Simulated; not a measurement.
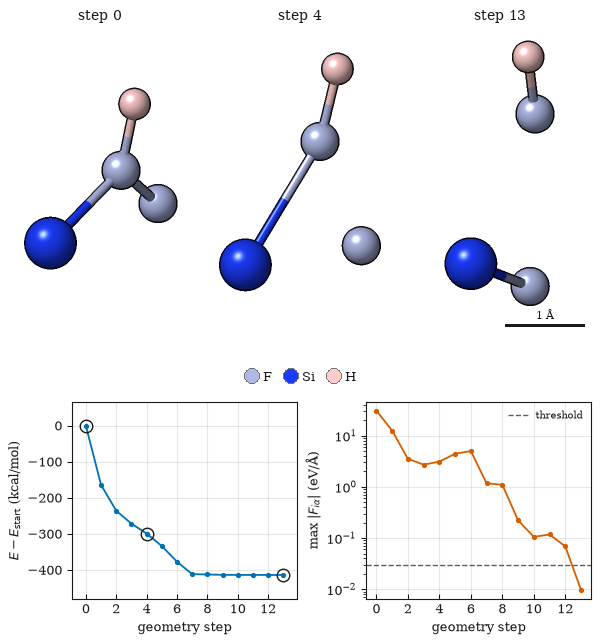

Frames of a relaxation of SiHF2 (charge +1), marked on the history of the run. A ball-and-stick model, seen from a free direction.

Method: RKS PBE-D4/def2-SVP. (force threshold 0.03 eV/Å; at most 250 steps)

What happens along the run?

Answer. After 13 geometry steps the energy has fallen by 413.7 kcal/mol. The largest force component goes from 31 to 0.0097 eV/Å. An F atom moves most after the best rigid fit: 1.13 Å. By element the largest moves are F 1.13 Å, H 0.80 Å, Si 0.69 Å. Some distances before and after: F–F 1.200 → 2.583 Å, F–Si 2.338 → 1.598 Å, H–Si 2.143 → 2.803 Å, F–Si 1.525 → 2.083 Å. New bonds form, among them: F–Si (2.34 → 1.60 Å). Bonds break, among them: F–F (1.20 → 2.58 Å), F–Si (1.53 → 2.08 Å). Cost: 8 s on 2 threads of Arm Neoverse V1, with other jobs on the host. From step 0 to 4: an F atom moves most (0.68 Å), energy −299.0 kcal/mol. From step 4 to 13: F and Si atoms move most (0.64 Å), energy −114.7 kcal/mol.

```csv
step,"E − E(0), kcal/mol","largest force component, eV/Å"
0,0.00,30.7759
1,-164.14,12.5831
2,-235.78,3.5361
3,-271.58,2.7170
4,-298.99,3.1172
5,-333.62,4.4281
6,-377.12,5.0157
7,-411.50,1.1766
8,-412.47,1.0995
9,-413.41,0.2232
10,-413.61,0.1057
11,-413.65,0.1177
12,-413.70,0.0688
13,-413.71,0.0097
```
